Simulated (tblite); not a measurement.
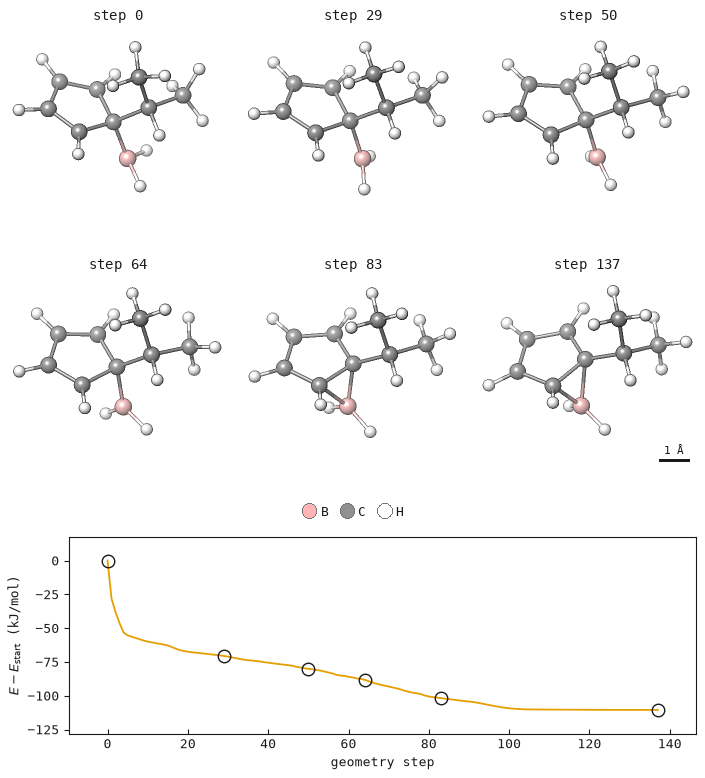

Frames of a relaxation of C8H13B, marked on the history of the run. A ball-and-stick model, seen from a free direction.

Method: tblite, GFN2-xTB geometry optimisation, gas phase. 

### Describe the path.

The largest move after the best rigid fit is that of an H atom, 1.62 Å. Largest moves by element: H 1.62 Å, C 0.69 Å, B 0.62 Å. Near-neighbour distances that change, for instance: B–C 2.534 → 1.679 Å, B–C 1.584 → 1.754 Å, C–C 1.331 → 1.427 Å, C–C 1.469 → 1.379 Å. Bond angles that change, for instance: B–C–C 112.3° → 62.1°, C–C–C 111.0° → 125.1°, C–C–C 113.0° → 125.5°. Groups turn about C–C by about 40°. The energy falls by 110.5 kJ/mol in 137 geometry steps. From step 0 to 29: H atoms move most (0.50 Å), energy −70.5 kJ/mol. From step 29 to 50: an H atom moves most (0.53 Å), energy −9.57 kJ/mol. From step 50 to 64: an H atom moves most (0.61 Å), energy −8.06 kJ/mol. From step 64 to 83: H atoms move most (0.46 Å), energy −13.6 kJ/mol. From step 83 to 137: an H atom moves most (0.50 Å), energy −8.71 kJ/mol.

The GFN2-xTB geometry optimisation behind this (22 atoms in its input) took 0.9 s of wall time on one thread of Arm Neoverse V2, with a peak memory of 0.18 GiB. The host was shared with other jobs.
